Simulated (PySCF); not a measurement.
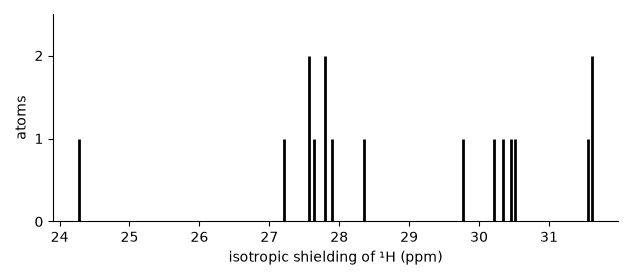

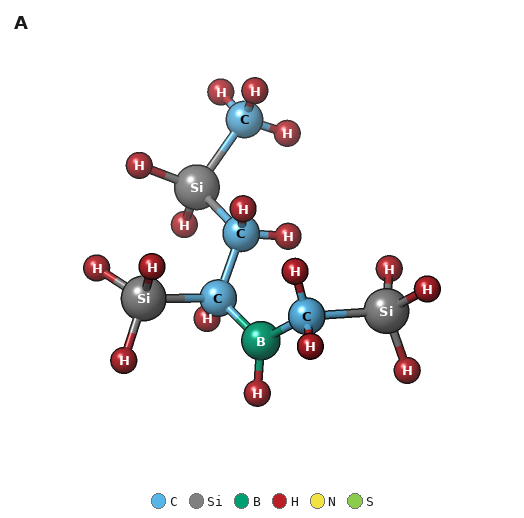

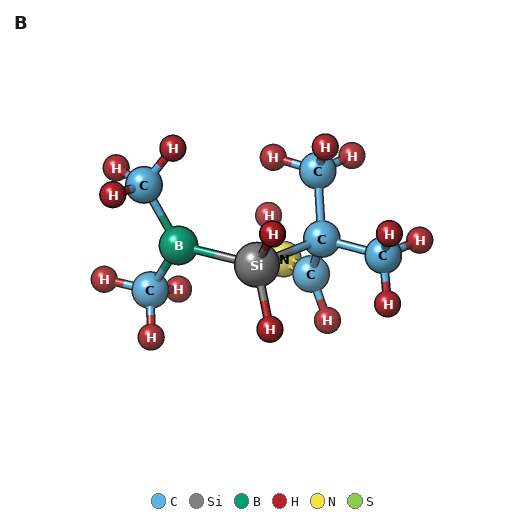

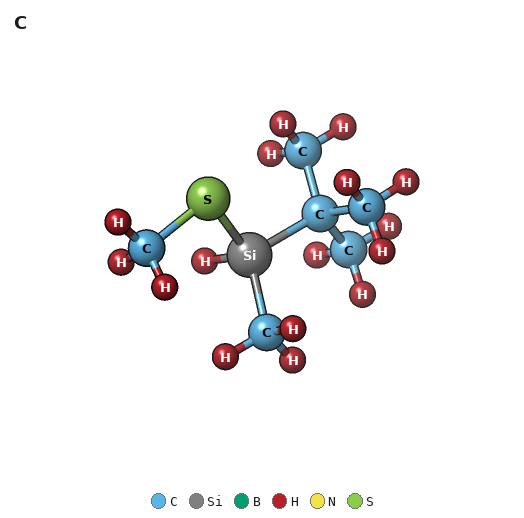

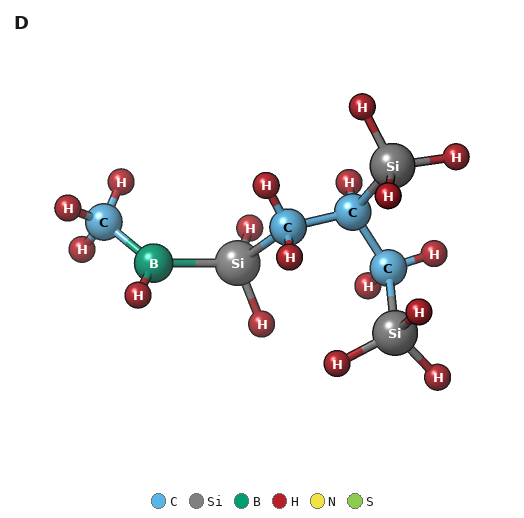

The sticks are computed shieldings of one of the molecules, for one fixed geometry (GFN2-xTB) with near-equal lines merged to their mean. Low shielding means a high chemical shift. Method: GIAO PBE0/pcSseg-1 NMR shielding, non-relativistic, gas phase (PySCF 2.14.0).

> Which molecule gives this pattern?

A, `C[SiH2]C[C@H]([SiH3])BC[SiH3]`. Its 17 H atoms give lines at 24.28, 27.21, 27.57 (2 atoms), 27.63, 27.79 (2 atoms), 27.90, 28.35, 29.78, 30.22, 30.34, 30.46, 30.52, 31.56, 31.62 (2 atoms) ppm.

The geometry is semi-empirical. Around B, Si such bond lengths and angles can be off by a tenth of an ångström or more and by several degrees, and values that hang on the shape move with them.

Cost: 4 timed runs behind this (PBE0/pcSseg-1 NMR shielding; inputs of 24 to 25 atoms) needed 92 s to 2.1 min of wall time each, on one thread of Arm Neoverse N1. The hosts were shared with other jobs.
